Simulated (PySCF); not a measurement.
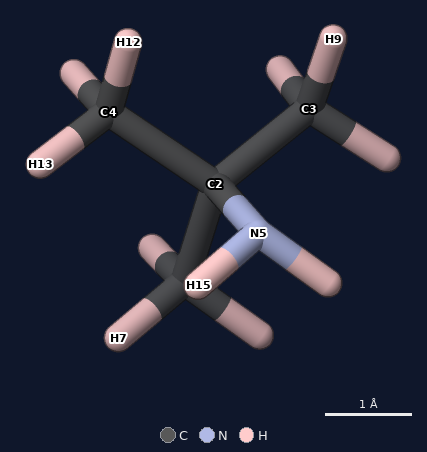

This is the input geometry for a relaxation of C4H11N. The picture is a stick view, seen from a free direction.

The start comes from MMFF94s.

Computed with PBE0-D3(BJ)/def2-SVP geometry optimisation, gas phase in PySCF.

```xyz
16

C     0.0636    1.1618   -0.8469
C    -0.0828   -0.0282    0.1090
C    -0.4582   -1.2902   -0.6749
C     1.2259   -0.2538    0.8734
N    -1.1472    0.2541    1.0777
H     0.8539    0.9782   -1.5837
H     0.3218    2.0801   -0.3067
H    -0.8653    1.3495   -1.3980
H    -0.5810   -2.1530   -0.0097
H     0.3184   -1.5442   -1.4054
H    -1.3976   -1.1569   -1.2243
H     1.1411   -1.0932    1.5735
H     1.5118    0.6336    1.4504
H     2.0487   -0.4793    0.1852
H    -0.9303    1.1070    1.5925
H    -2.0229    0.4346    0.5880
```

Q: What does the optimiser find from here?

A: The largest move after the best rigid fit is that of H15, 0.048 Å. By element the largest moves are H 0.048 Å, N 0.039 Å, C 0.027 Å. Near-neighbour distances that change, for instance: C1–H6 1.096 → 1.102 Å, C2–N5 1.467 → 1.462 Å. Bond angles that change, for instance: C1–C2–N5 109.4° → 112.4°. After 7 geometry steps the energy has fallen by 0.66 kcal/mol. The largest force component goes from 0.38 to 0.0039 eV/Å.

History of the run:

```csv
step,"E − E(0), kcal/mol","largest force component, eV/Å"
0,0.00,0.3782
1,0.56,0.5242
2,-0.17,0.1640
3,-0.38,0.0405
4,-0.54,0.1511
5,-0.64,0.1221
6,-0.66,0.0394
7,-0.66,0.0039
```

Final geometry:

```xyz
16

C     0.0820    1.1591   -0.8664
C    -0.0852   -0.0175    0.1040
C    -0.4586   -1.2787   -0.6726
C     1.2182   -0.2455    0.8673
N    -1.1376    0.2191    1.0908
H     0.8732    0.9718   -1.6103
H     0.3453    2.0794   -0.3198
H    -0.8557    1.3481   -1.4142
H    -0.5989   -2.1225    0.0186
H     0.3209   -1.5434   -1.4030
H    -1.4009   -1.1332   -1.2264
H     1.1074   -1.0872    1.5663
H     1.4906    0.6482    1.4527
H     2.0502   -0.4610    0.1799
H    -0.9294    1.0663    1.6185
H    -2.0215    0.3968    0.6146
```

The PBE0-D3(BJ)/def2-SVP geometry optimisation behind this (16 atoms in its input) took 38 s on one thread (processor not recorded).
